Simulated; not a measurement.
**A series of single points on Zr2N**

System: Zr2N (slab, 6 atoms in the cell).
Method: DFT PBE+D3(BJ), scalar-relativistic, plane waves, PAW, PAW set soft_1, no spin polarisation.

The 6 runs differ only in the geometry, by a shift of atoms along one path in a fixed cell. The shift s is measured from run 4: Zr4 moves along the Cartesian direction (0.00, 0.00, 1.00), and Zr5 and N6 with it in fixed proportion.

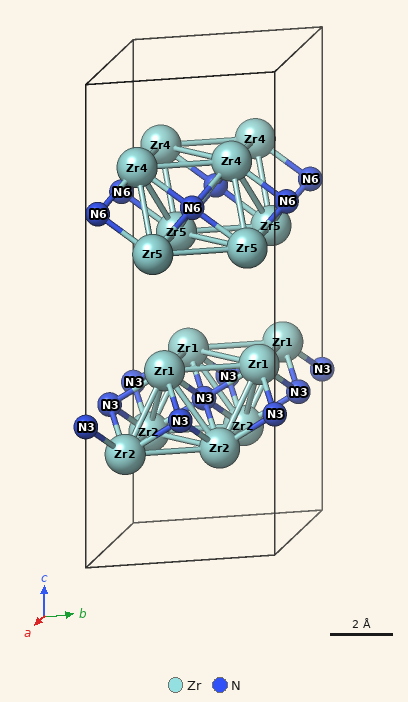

Figure 1. The structure of run 4 (ball-and-stick view of the 2 × 2 repeat of the cell, with the vacuum cut short, seen slightly off an axis; atoms are numbered from 1 in the order of the input). An atom can appear more than once, as a periodic image.

### Input of run 4
```yaml
crystal:
  lattice:
    - [3.2174033418, 0.0, 0.0]
    - [-1.6087016709, 2.7863530283, 0.0]
    - [0.0, 0.0, 22.4910054321]
  atoms:
    - { symbol: Zr, position: [0.3333333333, 0.6666666667, 0.311035571] }
    - { symbol: Zr, position: [0.6666666667, 0.3333333333, 0.2000799837] }
    - { symbol: "N", position: [0.0, 0.0, 0.2555577773] }
    - { symbol: Zr, position: [1.1666666667, 0.3333333333, 0.6131786982] }
    - { symbol: Zr, position: [0.8333333333, 0.6666666667, 0.5022231109] }
    - { symbol: "N", position: [1.5, 1.0, 0.5577009046] }
basis:
  ecutwfc: 420
kpoints:
  mp_grid: { grid: [12, 12, 1] }
hamiltonian:
  xc: pbe
  pseudopotentials: { kind: paw, paw: { folder: soft_1 } }
  dispersion: d3bj
scf:
  occupations: { method: gaussian, width: 0.1 }
output:
  forces: true
  eigenvalues: true
efield:
  axis: 3
  dipole_correction: true
  ramp_width: 0.04
```

Command:
```bash
dft run input.yaml --threads 1 --pin off --max-ram 3072MiB --backend cpu --events-out ev --progress --plain --runs-dir out
```

Run 3 differs from it as follows:
```diff
-    - { symbol: Zr, position: [1.1666666667, 0.3333333333, 0.6131786982] }
-    - { symbol: Zr, position: [0.8333333333, 0.6666666667, 0.5022231109] }
-    - { symbol: "N", position: [1.5, 1.0, 0.5577009046] }
+    - { symbol: Zr, position: [1.1666666667, 0.3333333333, 0.600729277] }
+    - { symbol: Zr, position: [0.8333333333, 0.6666666667, 0.4897736897] }
+    - { symbol: "N", position: [1.5, 1.0, 0.5452514834] }
```

### Results, with one run withheld

| run | shift s of Zr4 (Å) | free energy per atom, from the lowest run given (meV) | force along the path (eV/Å) |
| --- | --- | --- | --- |
| 1 | −0.8000 | 0.00 | −1.363 |
| 2 | −0.5300 | 59.79 | −1.274 |
| 3 | −0.2800 | ? | ? |
| 4 | 0.0000 | 157.16 | −0.908 |
| 5 | 0.4000 | 207.67 | −0.618 |
| 6 | 1.0000 | 252.78 | −0.309 |

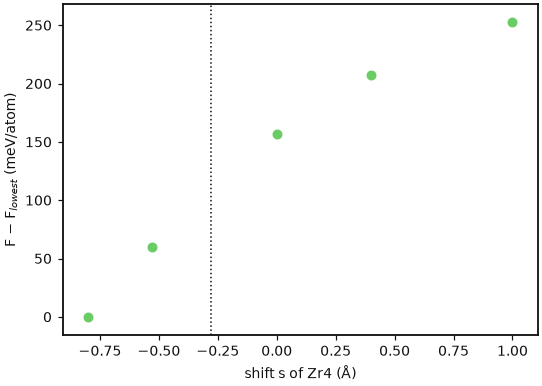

Figure 2. Free energy per atom of the runs given; the dotted line marks run 3.

What should run 3 give?

A cubic polynomial in the coordinate, fitted to the 5 runs given, misses them by at most 0.80 meV per atom. With x = s − 0.0140, it reads F = 158.47 + 150.13 x − 55.243 x² − 0.095688 x³ (meV per atom). At run 3 it gives 109.56 meV per atom, and the run itself gives 109.76. The slope of the fit gives a force −dF/ds of −1.096 eV/Å along the path (summed over the atoms that move), and the printed forces give −1.119 eV/Å. The fit has no minimum inside this range.

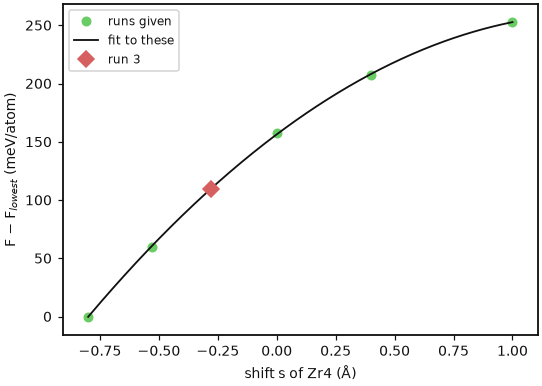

Figure 3. The fit and the withheld run.

### Output, shortened to warnings, some set-up lines, iterations and results (run 3)
```
WARN: efield: at this solve's end the planar-averaged density reaches 1.31e-5 e/Å³ inside the ramp window [0.8359, 0.9649] (bound 1e-5 e/Å³); the window's nearer edge stands 5.29 Å from this solve's nearest atom along the axis. Its work functions, free energy, forces, stress, dipole, levels and responses can be off, and this figure does not tell by how much. A short vacuum, a low `basis.ecutwfc` …
Basis set: ecut = 420 eV, 3987 PW (Γ), exchange–correlation on 48×48×320 points (8 copies of the dense FFT grid, shifted against one another)
Symmetry: 2 space group operations
k-points: 43 of 144 (time reversal used)
Initial density: superposition of atomic densities (neutral atoms: chi_scale 0, normalization atom)
[...]
SCF iter   1: F=—  HF=-17516.302717 eV  |F-HF|=—  |Δ(HF+E_count)|=         —  Δρ=8.39e-2  dr2=3.86e1  ethr=3.10e-3  p=0.000 e·Å  D=8.24e-7 V/Å  ΔV_dip=-0.00 eV  …
SCF iter   2: F=—  HF=-17509.237444 eV  |F-HF|=—  |Δ(HF+E_count)|=    7.07e0  Δρ=2.76e-2  dr2=1.68e0  ethr=3.10e-3  p=0.000 e·Å  D=2.62e-5 V/Å  ΔV_dip=-0.00 eV  …
SCF iter   3: F=—  HF=-17509.270687 eV  |F-HF|=—  |Δ(HF+E_count)|=   3.32e-2  Δρ=1.20e-2  dr2=3.79e-1  ethr=2.89e-3  p=0.000 e·Å  D=1.30e-4 V/Å  ΔV_dip=-0.00 eV  …
SCF iter   4: F=—  HF=-17509.175518 eV  |F-HF|=—  |Δ(HF+E_count)|=   9.52e-2  Δρ=4.86e-3  dr2=8.14e-2  ethr=6.53e-4  p=0.000 e·Å  D=8.03e-5 V/Å  ΔV_dip=-0.00 eV  …
SCF iter   5: F=—  HF=-17509.167468 eV  |F-HF|=—  |Δ(HF+E_count)|=   8.05e-3  Δρ=1.30e-3  dr2=1.38e-2  ethr=1.40e-4  p=0.000 e·Å  D=3.73e-5 V/Å  ΔV_dip=-0.00 eV  …
SCF iter   6: F=—  HF=-17509.167343 eV  |F-HF|=—  |Δ(HF+E_count)|=   1.25e-4  Δρ=2.76e-4  dr2=1.96e-4  ethr=2.38e-5  p=0.000 e·Å  D=9.84e-6 V/Å  ΔV_dip=-0.00 eV  …
SCF iter   7: F=—  HF=-17509.167469 eV  |F-HF|=—  |Δ(HF+E_count)|=   1.26e-4  Δρ=1.41e-4  dr2=6.47e-5  ethr=3.38e-7  p=0.000 e·Å  D=5.56e-6 V/Å  ΔV_dip=-0.00 eV  …
SCF iter   8: F=—  HF=-17509.167355 eV  |F-HF|=—  |Δ(HF+E_count)|=   1.14e-4  Δρ=6.71e-5  dr2=2.99e-5  ethr=1.11e-7  p=0.000 e·Å  D=1.89e-6 V/Å  ΔV_dip=-0.00 eV  …
SCF iter   9: F=—  HF=-17509.167353 eV  |F-HF|=—  |Δ(HF+E_count)|=   1.55e-6  Δρ=2.43e-5  dr2=3.46e-6  ethr=5.15e-8  p=0.000 e·Å  D=1.43e-6 V/Å  ΔV_dip=-0.00 eV  …
SCF iter  10: F=-17509.167353 eV  HF=-17509.167353 eV  |F-HF|=2.63e-8  |Δ(HF+E_count)|=   6.54e-8  Δρ=5.03e-6  dr2=6.66e-8  ethr=1.72e-10  p=0.000 e·Å  D=2.02e-7 V/Å  …
SCF 1 converged in 10 iterations: F = -17509.167353 eV  dr2 = 6.66e-8
SCF converged after 10 iterations
Free energy (F): -17509.167353 eV
Harris-Foulkes:  -17509.167353 eV  (|F-HF|=2.63e-8)
Internal energy: -17509.124772 eV  (E = F + TS)
E sigma→0 (E₀):  -17509.146063 eV
Entropy (-TS):   -0.042582 eV (-7.097 meV/atom)
Fermi energy:    5.204499 eV
Dipole field:    D = -0.000027 V/Å  (p = -0.000030 e·Å, saw-weighted, corrected)
Work function:   Φ+ = 4.4741 eV   Φ− = 4.4736 eV
Levels:          The Fermi level and band energies are counted from a zero that moves with the ramp; work functions are not
Vacuum region:   at the solve's end the planar-averaged density reaches 1.31e-5 e/Å³ inside the ramp window [0.8359, 0.9649] (bound 1e-5 e/Å³)
--- Per-component energies (eV) ---
  E_band       = -879.364147
  E_kinetic    = 1524.862265
  E_local      = -31493.646640  (includes V_loc(G=0)·N_el)
  E_nonlocal   = 367.416242
  E_hartree    = 15011.100839
  E_xc         = -738.619045
  E_vxc        = -883.281427  (∫ρ·V_xc dr)
  E_paw        = -12110.880461  (= ΣΔE_a)
  E_vpaw       = -416.887576  (= ΣTr[D̂ρ^β])
  E_aug_tail   = 0.001620  (compensation charges beyond the density's cutoff)
  E_efield     = 0.000000  (sawtooth field / dipole correction)
  E_vefield    = 0.000000  (∫n·V_field dr)
  E_ewald      = 9932.542808
  E_disp       = -1.902401  (pairwise vdW)
  E_smearing   = -0.042582  (= −TS)
  E_closure    = -0.000000  (closes the sum)
  Σ components = -17509.167353   (vs F -17509.167353, Δ=0.00e0)
--- Forces (eV/Å), atoms counted from 1 ---
  atom   1  Zr     0.00000000     0.00082088     1.17215320
  atom   2  Zr     0.00000000     0.02178439    -0.05991726
  atom   3  N      0.00000000    -0.02263890     0.00646928
  atom   4  Zr     0.00000000     0.02178507     0.05997332
  atom   5  Zr     0.00000000     0.00082065    -1.17220393
  atom   6  N      0.00000000    -0.02264013    -0.00645650
  max |Σ_I F_I| component: 6.81e-5 eV/Å
```

Warnings of the run: the density in the vacuum is higher than it should be, so vacuum levels may be off.

Run times: 6 timed runs behind this (PBE+D3(BJ) single point; inputs of 6 atoms) needed 32 to 35 s of wall time each (median 34 s), on one thread of Arm Neoverse V1. The hosts were shared, so the times are rough. The program was a development build.
